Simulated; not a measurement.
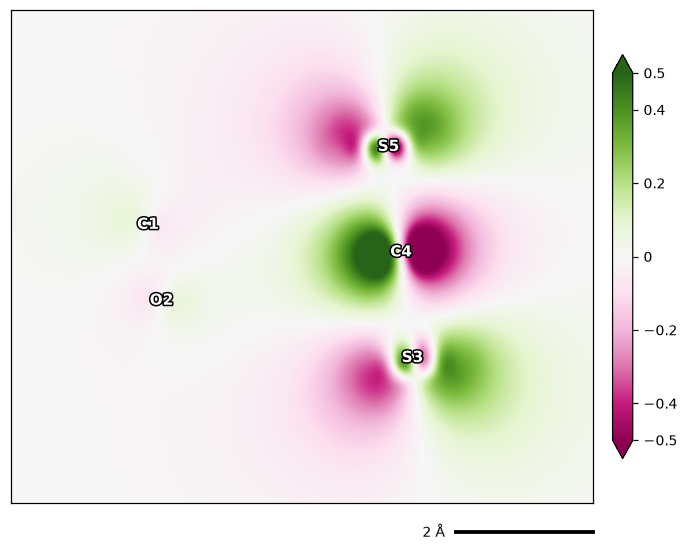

Figure. CO···CS2 (SMILES [C-]#[O+].S=C=S). The LUMO on the molecular plane (values in Å⁻³ᐟ²; the overall sign is arbitrary).

Geometry: PBE0-D4/def2-TZVP.

Level of theory: RKS PBE0-D4/def2-TZVPPD.

```xyz
5

C    -0.3257    0.4797   -2.2225
O     0.2399   -0.4809   -2.0815
S     0.8151   -1.3295    1.5273
C     0.0287    0.0004    1.4393
S    -0.7579    1.3304    1.3375
```

What is the character of this orbital?

Answer. Its weight (Hirshfeld) is mainly on S3 (about 35 %), S5 (about 35 %) and C4 (about 30 %); it is symmetric in the molecular plane (an in-plane orbital: σ, lone-pair or in-plane π type). Its energy is −2.08 eV.

Run time: the PBE0-D4/def2-TZVPPD run behind this (5 atoms in its input) needed 1.6 s of wall time on 4 threads of Intel Xeon Platinum 8488C. The host was shared with other jobs. The program was a development build.
